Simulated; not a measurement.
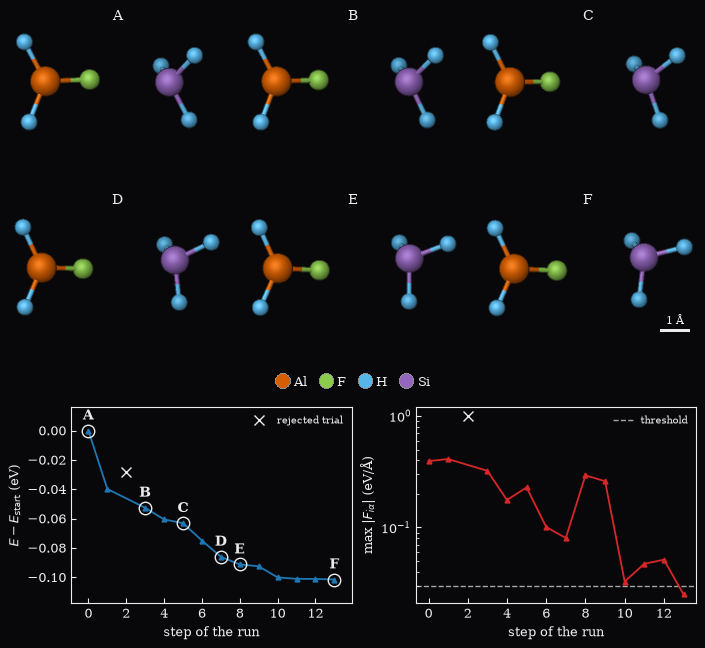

Frames of a relaxation of AlSiH5F (multiplicity 2), marked on the history of the run. Style: ball-and-stick. Shown at a tilt.

The run was meant to prepare an end point of a later path (reaction) calculation, from a guessed geometry; whether the relaxed structure still is that end point isn't judged here.

The calculation used an electronic-structure code, UKS B3LYP/def2-SVP. (collinear spin; force threshold 0.03 eV/Å; at most 50 steps)

### Describe the path.

After 12 accepted moves (13 points after the start) the energy has fallen by 0.102 eV. The largest force component goes from 0.39 to 0.025 eV/Å. The line search rejected the trial step at point 2 of the run, counted from 0. The largest move after the best rigid fit is that of an H atom, 0.82 Å. By element the largest moves are H 0.82 Å, Si 0.37 Å, F 0.30 Å, Al 0.14 Å. Some distances before and after: Al–F 1.685 → 1.676 Å, H–Si 1.500 → 1.491 Å. Among the angles between lasting bonds that change: H–Si–H 109.3° → 111.6°. From step 0 to 3: the F atom moves most (0.25 Å), energy −0.053 eV. From step 3 to 5: an H atom moves most (0.24 Å), energy −0.010 eV. From step 5 to 7: an H atom moves most (0.40 Å), energy −0.023 eV. From step 7 to 8: an H atom moves most (0.20 Å), energy −0.005 eV. From step 8 to 13: an H atom moves most (0.20 Å), energy −0.010 eV.

Limits of the set-up: the start holds two separate molecules, 2.8 Å apart at their closest, whose relative position is a soft coordinate and is computed without a dispersion correction.

Time and hardware: a run of the B3LYP/def2-SVP relaxation behind this (8 atoms in its input) took 28 s of wall time on 2 threads of Arm Neoverse V1, with a peak memory of 0.18 GiB. The command was `dft run input.yaml --threads 2 --pin off --max-ram 3072MiB --backend cpu --events-out ev --progress --plain --runs-dir out`. The host was shared, so the time is rough. The program was a development build.
